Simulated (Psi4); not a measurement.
Property calculation, with input and output: CH$_{5}$AlO$_{3}$

- system: CH$_{5}$AlO$_{3}$
- method: PBE0/def2-TZVPP, RKS, dispersion D4 (Psi4 1.11)

The geometry was optimised with PBE0/def2-TZVP.

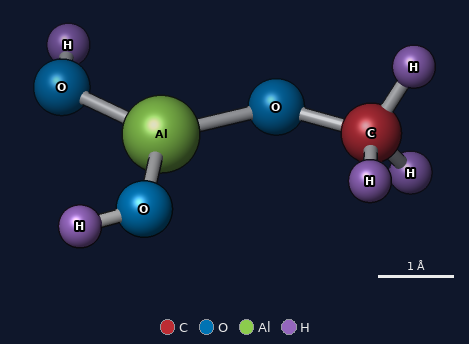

Fig. 1: The structure (ball-and-stick view, seen at a tilt). Sticks mark near contacts. Bond lengths as drawn: Al–O 1.68 to 1.69 Å, C–H 1.09 to 1.10 Å, C–O 1.40 Å and H–O 0.96 Å.

The input (ch5alo3.py)
```python
import psi4

psi4.set_memory(5500000000)
psi4.set_num_threads(2)
psi4.set_output_file('run.log', False)

molecule = psi4.geometry("""
C     -0.615277     1.036126     1.359700
O     -0.299661    -0.178415     0.740303
Al     0.372926    -0.608347    -0.735115
O      0.585859    -2.234833    -1.139325
O      0.840704     0.597381    -1.821604
H     -0.333806     1.902730     0.750940
H     -0.096431     1.111108     2.320888
H     -1.691683     1.090136     1.553062
H      0.333054    -2.944193    -0.551144
H      1.229295     0.397836    -2.671257
symmetry c1
""")

psi4.set_options({
    'basis': 'def2-TZVPP',
    'reference': 'rks',
    'scf_type': 'df',
    'dft_radial_points': 99,
    'dft_spherical_points': 590,
})

e_tot, wfn = psi4.energy('PBE0-D4', molecule=molecule, return_wfn=True)
psi4.oeprop(wfn, 'DIPOLE', 'MULLIKEN_CHARGES', 'LOWDIN_CHARGES', 'WIBERG_LOWDIN_INDICES', title='PBE0-D4')
print(f'total energy {e_tot:.8f} hartree = {e_tot * 27.211386:.5f} eV')
```

Machine: 2 threads of Intel Xeon (Sapphire Rapids), 32 GiB of memory available, shared host.

Command:
```bash
python ch5alo3.py
```

The program's output
```
:09:02:21,53 INFO     [psi4.driver.task_planner:259] PLANNING Atomic:  keywords={'DFT_RADIAL_POINTS': 99, 'DFT_SPHERICAL_POINTS': 590, 'REFERENCE': 'RKS', 'SCF_TYPE': 'DF', 'function_kwargs': {}}
:09:02:21,56 INFO     [psi4.driver.driver:531] Compute energy(): method=pbe0-d4, basis=def2-tzvpp, molecule=default, nre=228.4050945360784
:09:02:38,87 INFO     [psi4.driver.driver:534] Return energy(): -509.10516105560936
,

    h
    h
    h

    -----------------------------------------------------------------------

    Memory:     5.1 GiB
    Threads:    2
                ecpint, einsums, f̶o̶r̶t̶e̶, gauxc, gcp, g̶d̶m̶a̶, geometric, g̶p̶u̶_̶d̶f̶c̶c̶,
                i̶n̶t̶e̶g̶r̶a̶t̶o̶r̶x̶x̶, i̶p̶i̶, libefp, m̶d̶i̶, m̶p̶2̶d̶, m̶r̶c̶c̶, ooo,
                o̶p̶e̶n̶f̶e̶r̶m̶i̶o̶n̶p̶s̶i̶4̶, pcmsolver, p̶s̶i̶4̶f̶o̶c̶k̶c̶i̶, p̶s̶i̶x̶a̶s̶,
                p̶y̶e̶i̶n̶s̶u̶m̶s̶, r̶e̶s̶p̶, s̶i̶m̶i̶n̶t̶, s̶n̶s̶m̶p̶2̶,
                v̶2̶r̶d̶m̶_̶c̶a̶s̶s̶c̶f̶

   => Loading Basis Set <=

    Name: DEF2-TZVPP
    Role: ORBITAL
    Keyword: BASIS

   => PBE0-D4(BJ,EEQ)ATM: Empirical Dispersion <=

        a1 =       0.400856
        a2 =       5.029288
       alp =      16.000000
        s6 =       1.000000
        s8 =       1.200655
        s9 =       1.000000
        ga =       3.000000
        gc =       2.000000
        wf =       6.000000

         ---------------------------------------------------------
                                   SCF
                              RKS Reference
                        2 Threads,   5245 MiB Core
         ---------------------------------------------------------

  ==> Geometry <==

    Molecular point group: c1
    Full point group: C1

    Geometry (in Angstrom), charge = 0, multiplicity = 1:

       Center              X                  Y                   Z               Mass
    ------------   -----------------  -----------------  -----------------  -----------------
         C           -0.834172230049     1.378013059468     1.768625893040    12.000000000000
         O           -0.518556230049     0.163472059468     1.149228893040    15.994914619570
         AL           0.154030769951    -0.266459940532    -0.326189106960    26.981538530000
         O            0.366963769951    -1.892945940532    -0.730399106960    15.994914619570
         O            0.621808769951     0.939268059468    -1.412678106960    15.994914619570
         H           -0.552701230049     2.244617059468     1.159865893040     1.007825032230
         H           -0.315326230049     1.452995059468     2.729813893040     1.007825032230
         H           -1.910578230049     1.432023059468     1.961987893040     1.007825032230
         H            0.114158769951    -2.602305940532    -0.142218106960     1.007825032230
         H            1.010399769951     0.739723059468    -2.262331106960     1.007825032230

  Running in c1 symmetry.

  Rotational constants: A =      0.21242  B =      0.09258  C =      0.06527 [cm^-1]
  Rotational constants: A =   6368.32593  B =   2775.37163  C =   1956.62334 [MHz]
  Nuclear repulsion =  228.405094536078394

  Charge       = 0
  Multiplicity = 1
  Electrons    = 48
  Nalpha       = 24
  Nbeta        = 24

  ==> Algorithm <==

  SCF Algorithm Type is DF.
  DIIS enabled.
  MOM disabled.
  Fractional occupation disabled.
  Guess Type is SAD.
  Energy threshold   = 1.00e-06
  Density threshold  = 1.00e-06
  Integral threshold = 1.00e-12

  ==> Primary Basis <==

  Basis Set: DEF2-TZVPP
    Blend: DEF2-TZVPP
    Number of shells: 88
    Number of basis functions: 236
    Number of Cartesian functions: 267
    Spherical Harmonics?: true
    Max angular momentum: 3

  ==> DFT Potential <==

   => LibXC <=

    Version 7.1.2

   => Composite Functional: PBE0-D4BJEEQATM <=

    PBE0-d4bjeeqatm Hyb-GGA Exchange-Correlation Functional

    Deriv               =              1
    GGA                 =           TRUE
    Meta                =          FALSE

    Exchange Hybrid     =           TRUE
    MP2 Hybrid          =          FALSE

   => Exchange Functionals <=

    0.7500   Perdew, Burke & Ernzerhof

   => Exact (HF) Exchange <=

    0.2500               HF

   => Correlation Functionals <=

    1.0000   Perdew, Burke & Ernzerhof

   => LibXC Density Thresholds  <==

    XC_HYB_GGA_XC_PBEH:  1.00E-15

   => Molecular Quadrature <=

    Radial Scheme          =       TREUTLER
    Pruning Scheme         =           NONE
    Nuclear Scheme         =       TREUTLER

    Blocking Scheme        =         OCTREE
    BS radius alpha        =              1
    Pruning alpha          =              1
    Radial Points          =             99
    Spherical Points       =            590
    Total Points           =         555257
    Total Blocks           =           3925
    Max Points             =            256
    Max Functions          =            218
    Weights Tolerance      =       1.00E-15

   => Loading Basis Set <=

    Name: (DEF2-TZVPP AUX)
    Role: JKFIT
    Keyword: DF_BASIS_SCF

  ==> Integral Setup <==

  DFHelper Memory: AOs need 0.210 GiB; user supplied 1.559 GiB.
  SCF_SUBTYPE=INCORE selected. In-core MEM_DF algorithm will be used.
  Using in-core AOs.

  ==> MemDFJK: Density-Fitted J/K Matrices <==

    J tasked:                   Yes
    K tasked:                   Yes
    wK tasked:                   No
    Memory [MiB]:              1596
    Algorithm:                 Core
    Schwarz Cutoff:           1E-12
    Mask sparsity (%):       9.9612
    Fitting Condition:        1E-10

   => Auxiliary Basis Set <=

  Basis Set: (DEF2-TZVPP AUX)
    Blend: DEF2-UNIVERSAL-JKFIT
    Number of shells: 168
    Number of basis functions: 524
    Number of Cartesian functions: 623
    Spherical Harmonics?: true
    Max angular momentum: 4

  Cached 100.0% of DFT collocation blocks in 2.283 [GiB].

  Minimum eigenvalue in the overlap matrix is 5.1750296630E-04.
  Reciprocal condition number of the overlap matrix is 6.8837604822E-05.
    Using symmetric orthogonalization.

  ==> Pre-Iterations <==

  SCF Guess: Superposition of Atomic Densities via on-the-fly atomic UHF (no occupation information).

   -------------------------
    Irrep   Nso     Nmo
   -------------------------
     A        236     236
   -------------------------
    Total     236     236
   -------------------------

  ==> Iterations <==

                           Total Energy        Delta E     RMS |[F,P]|

   @DF-RKS iter SAD:  -507.96650512260402   -5.07967e+02   0.00000e+00
   @DF-RKS iter   1:  -508.50740447151719   -5.40899e-01   5.40941e-03 ADIIS/DIIS
   @DF-RKS iter   2:  -507.62523213681578    8.82172e-01   8.23725e-03 ADIIS/DIIS
   @DF-RKS iter   3:  -509.09665708032975   -1.47142e+00   6.40688e-04 ADIIS/DIIS
   @DF-RKS iter   4:  -509.10329082694921   -6.63375e-03   2.88029e-04 ADIIS/DIIS
   @DF-RKS iter   5:  -509.10501571872391   -1.72489e-03   8.88616e-05 DIIS
   @DF-RKS iter   6:  -509.10514281686949   -1.27098e-04   2.91956e-05 DIIS
   @DF-RKS iter   7:  -509.10516005788116   -1.72410e-05   7.12596e-06 DIIS
   @DF-RKS iter   8:  -509.10516105560936   -9.97728e-07   8.41539e-07 DIIS
  Energy and wave function converged.

  ==> Post-Iterations <==

   Electrons on quadrature grid:
      Ntotal   =   47.9999986587 ; deviation = -1.341e-06

    Orbital Energies [Eh]
    ---------------------

    Doubly Occupied:

       1A    -56.136536     2A    -19.188666     3A    -19.187937
       4A    -19.187866     5A    -10.259197     6A     -4.169083
       7A     -2.703421     8A     -2.697589     9A     -2.697300
      10A     -1.018324    11A     -1.001671    12A     -0.995155
      13A     -0.689478    14A     -0.528324    15A     -0.504610
      16A     -0.479086    17A     -0.454398    18A     -0.450238
      19A     -0.358157    20A     -0.356321    21A     -0.350839
      22A     -0.330746    23A     -0.307228    24A     -0.296722

    Virtual:

      25A     -0.012894    26A      0.037437    27A      0.055431
      28A      0.063468    29A      0.087867    30A      0.119662
      31A      0.130274    32A      0.135132    33A      0.166554
      34A      0.170986    35A      0.200789    36A      0.229133
      37A      0.230051    38A      0.234874    39A      0.249549
      40A      0.250758    41A      0.264781    42A      0.319474
      43A      0.338437    44A      0.387343    45A      0.396001
      46A      0.427892    47A      0.433186    48A      0.461272
      49A      0.467988    50A      0.482827    51A      0.495644
      52A      0.508697    53A      0.510618    54A      0.525441
      55A      0.555964    56A      0.566137    57A      0.584191
      58A      0.637054    59A      0.665678    60A      0.675901
      61A      0.685691    62A      0.695129    63A      0.702168
      64A      0.755375    65A      0.760718    66A      0.777627
      67A      0.784994    68A      0.790424    69A      0.799223
      70A      0.800143    71A      0.826439    72A      0.863005
      73A      0.864617    74A      0.877001    75A      0.900843
      76A      0.933866    77A      0.969045    78A      0.996996
      79A      1.013971    80A      1.022474    81A      1.046792
      82A      1.098869    83A      1.099723    84A      1.123397
      85A      1.140295    86A      1.174462    87A      1.191195
      88A      1.254858    89A      1.262624    90A      1.313975
      91A      1.328324    92A      1.340381    93A      1.403660
      94A      1.442501    95A      1.459593    96A      1.482968
      97A      1.567096    98A      1.705548    99A      1.758847
     100A      1.763536   101A      1.845455   102A      1.847065
     103A      1.849899   104A      1.910663   105A      1.930624
     106A      1.970431   107A      1.993766   108A      1.995662
     109A      2.005322   110A      2.065847   111A      2.107987
     112A      2.131033   113A      2.180276   114A      2.208892
     115A      2.264008   116A      2.305995   117A      2.317263
     118A      2.384420   119A      2.507161   120A      2.536052
     121A      2.587537   122A      2.657351   123A      2.669900
     124A      2.675127   125A      2.680687   126A      2.799032
     127A      2.807049   128A      2.809500   129A      2.898160
     130A      2.905524   131A      2.920030   132A      2.947645
     133A      2.949878   134A      3.055813   135A      3.072486
     136A      3.122312   137A      3.151288   138A      3.197349
     139A      3.198255   140A      3.226450   141A      3.237556
     142A      3.294017   143A      3.324814   144A      3.326209
     145A      3.335453   146A      3.361790   147A      3.373030
     148A      3.386086   149A      3.408639   150A      3.423113
     151A      3.450171   152A      3.450758   153A      3.531043
     154A      3.605797   155A      3.611047   156A      3.645236
     157A      3.672432   158A      3.700750   159A      3.709151
     160A      3.771657   161A      3.807358   162A      3.845123
     163A      3.863177   164A      3.914260   165A      3.943691
     166A      4.029827   167A      4.035695   168A      4.039653
     169A      4.058940   170A      4.108079   171A      4.211694
     172A      4.218388   173A      4.256369   174A      4.268109
     175A      4.278621   176A      4.293035   177A      4.371616
     178A      4.504427   179A      4.508914   180A      4.585349
     181A      4.815562   182A      4.940110   183A      4.950942
     184A      4.962865   185A      4.965320   186A      4.978762
     187A      5.022093   188A      5.127899   189A      5.176348
     190A      5.199852   191A      5.206358   192A      5.230998
     193A      5.291405   194A      5.298304   195A      5.318304
     196A      5.336661   197A      5.438112   198A      5.466524
     199A      5.472366   200A      5.488749   201A      5.524194
     202A      5.535050   203A      5.677750   204A      5.686041
     205A      5.979714   206A      6.052086   207A      6.260317
     208A      6.406820   209A      6.473964   210A      6.541163
     211A      6.547016   212A      6.585600   213A      6.590009
     214A      6.620013   215A      6.634739   216A      6.647247
     217A      6.669074   218A      6.689817   219A      6.726457
     220A      6.806713   221A      6.836621   222A      6.979928
     223A      7.076441   224A      7.210424   225A      7.261764
     226A      7.300046   227A      7.436007   228A      7.528033
     229A      8.694635   230A      9.253099   231A      9.868437
     232A      9.879843   233A     23.634073   234A     43.779456
     235A     43.802386   236A     44.065975

    Final Occupation by Irrep:
              A
    DOCC [    24 ]
    NA   [    24 ]
    NB   [    24 ]

  @DF-RKS Final Energy:  -509.10516105560936

   => Energetics <=

    Nuclear Repulsion Energy =            228.4050945360783942
    One-Electron Energy =               -1158.5311974833489330
    Two-Electron Energy =                 460.0707639979950727
    DFT Exchange-Correlation Energy =     -39.0447808429582750
    Empirical Dispersion Energy =          -0.0050412633756102
    VV10 Nonlocal Energy =                  0.0000000000000000
    Total Energy =                       -509.1051610556093578

Computation Completed

Properties will be evaluated at   0.000000,   0.000000,   0.000000 [a0]

Properties computed using the SCF density matrix

 Multipole Moments:

 ------------------------------------------------------------------------------------
     Multipole            Electronic (a.u.)      Nuclear  (a.u.)        Total (a.u.)
 ------------------------------------------------------------------------------------

 L = 1.  Multiply by 2.5417464519 to convert [e a0] to [Debye]
 Dipole X            :          1.6494600           -1.6912105           -0.0417505
 Dipole Y            :         -3.4019584            3.3060850           -0.0958734
 Dipole Z            :         -3.4436263            3.5293071            0.0856808
 Magnitude           :                                                    0.1351888

 ------------------------------------------------------------------------------------

	total time  =         17 seconds =       0.28 minutes

Properties will be evaluated at   0.000000,   0.000000,   0.000000 [a0]

Properties computed using the PBE0-D4 density matrix

 Multipole Moments:

 ------------------------------------------------------------------------------------
     Multipole            Electronic (a.u.)      Nuclear  (a.u.)        Total (a.u.)
 ------------------------------------------------------------------------------------

 L = 1.  Multiply by 2.5417464519 to convert [e a0] to [Debye]
 Dipole X            :          1.6494600           -1.6912105           -0.0417505
 Dipole Y            :         -3.4019584            3.3060850           -0.0958734
 Dipole Z            :         -3.4436263            3.5293071            0.0856808
 Magnitude           :                                                    0.1351888

 ------------------------------------------------------------------------------------
  Mulliken Charges: (a.u.)
   Center  Symbol    Alpha    Beta     Spin     Total
       1     C     3.05852  3.05852  0.00000 -0.11703
       2     O     4.18309  4.18309  0.00000 -0.36617
       3    AL     6.15387  6.15387  0.00000  0.69227
       4     O     4.21541  4.21541  0.00000 -0.43081
       5     O     4.21569  4.21569  0.00000 -0.43139
       6     H     0.45294  0.45294  0.00000  0.09413
       7     H     0.45600  0.45600  0.00000  0.08800
       8     H     0.45621  0.45621  0.00000  0.08757
       9     H     0.40366  0.40366  0.00000  0.19269
      10     H     0.40462  0.40462  0.00000  0.19075

   Total alpha = 24.00000, Total beta = 24.00000, Total charge = -0.00000

  Lowdin Charges: (a.u.)
   Center  Symbol    Alpha    Beta     Spin     Total
       1     C     3.04635  3.04635  0.00000 -0.09270
       2     O     3.93344  3.93344  0.00000  0.13312
       3    AL     6.56533  6.56533  0.00000 -0.13065
       4     O     3.91140  3.91140  0.00000  0.17720
       5     O     3.91006  3.91006  0.00000  0.17988
       6     H     0.49829  0.49829  0.00000  0.00342
       7     H     0.49952  0.49952  0.00000  0.00097
       8     H     0.49956  0.49956  0.00000  0.00088
       9     H     0.56806  0.56806  0.00000 -0.13613
      10     H     0.56800  0.56800  0.00000 -0.13600

  Total alpha = 24.00000, Total beta = 24.00000, Total charge =  0.00000

  Wiberg Bond Indices using Orthogonal Lowdin Orbitals:

  Irrep: 1 Size: 10 x 10

                 1                   2                   3                   4                   5

    1     0.00000000000000     1.46117831093180     0.19955734750847     0.00539608980971     0.00861648616341
    2     1.46117831093180     0.00000000000000     1.56254173355879     0.03839540596080     0.03641455668863
    3     0.19955734750847     1.56254173355879     0.00000000000000     1.58370470801438     1.58184452785315
    4     0.00539608980971     0.03839540596080     1.58370470801438     0.00000000000000     0.03605509775744
    5     0.00861648616341     0.03641455668863     1.58184452785315     0.03605509775744     0.00000000000000
    6     0.96022912913195     0.08407774698216     0.02649312992972     0.00035140427859     0.00240184146194
    7     0.97052246326809     0.08372804755876     0.01466148940128     0.00059175561789     0.00037901293668
    8     0.97041330831891     0.08359107503063     0.01503379825089     0.00058285383929     0.00036673890900
    9     0.00079816385581     0.00557547261042     0.20395494852715     1.43458550616336     0.00591464946154
   10     0.00098232222075     0.00554767372096     0.20381078972479     0.00508683979528     1.43487174406392

                 6                   7                   8                   9                  10

    1     0.96022912913195     0.97052246326809     0.97041330831891     0.00079816385581     0.00098232222075
    2     0.08407774698216     0.08372804755876     0.08359107503063     0.00557547261042     0.00554767372096
    3     0.02649312992972     0.01466148940128     0.01503379825089     0.20395494852715     0.20381078972479
    4     0.00035140427859     0.00059175561789     0.00058285383929     1.43458550616336     0.00508683979528
    5     0.00240184146194     0.00037901293668     0.00036673890900     0.00591464946154     1.43487174406392
    6     0.00000000000000     0.09331068658966     0.09326622959483     0.00013343091781     0.00024418559231
    7     0.09331068658966     0.00000000000000     0.09466469240085     0.00009163993451     0.00006153089542
    8     0.09326622959483     0.09466469240085     0.00000000000000     0.00009062988747     0.00005817748362
    9     0.00013343091781     0.00009163993451     0.00009062988747     0.00000000000000     0.00070730257486
   10     0.00024418559231     0.00006153089542     0.00005817748362     0.00070730257486     0.00000000000000

  Atomic Valences:

 #  #
 Irrep: 1
      1:    4.577693621208904
      2:    3.361050023042945
      3:    5.391602472768620
      4:    3.104749661236743
      5:    3.106864655295712
      6:    1.260507784478959
      7:    1.258011318603133
      8:    1.258067503715485
      9:    1.651851743932922
     10:    1.651370566071919
```

Standard output
```
total energy -509.10516106 hartree = -13853.45705 eV
```

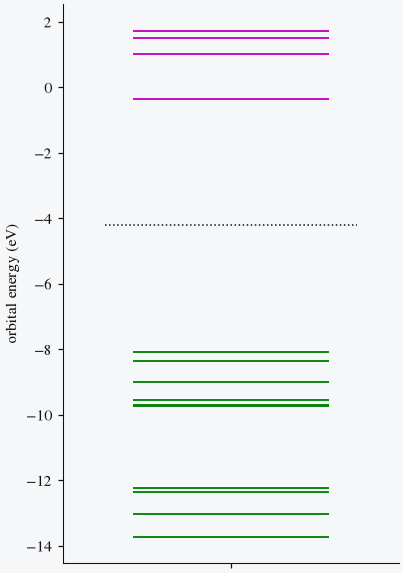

Fig. 2: Orbital energies near the frontier; the dotted line parts filled from empty levels, and levels within 0.02 eV of each other stand side by side. Highest filled −8.07 eV, lowest empty −0.35 eV, 7.72 eV apart.

Key numbers

```tsv
quantity	value
outcome	converged
total energy	−509.105161 hartree
dispersion energy	−0.005041 hartree
basis functions	236
HOMO	−8.07 eV
LUMO	−0.35 eV
dipole moment	0.34 D
wall time	19 s (CPU time 58 s)
peak memory	2.8 GiB
```
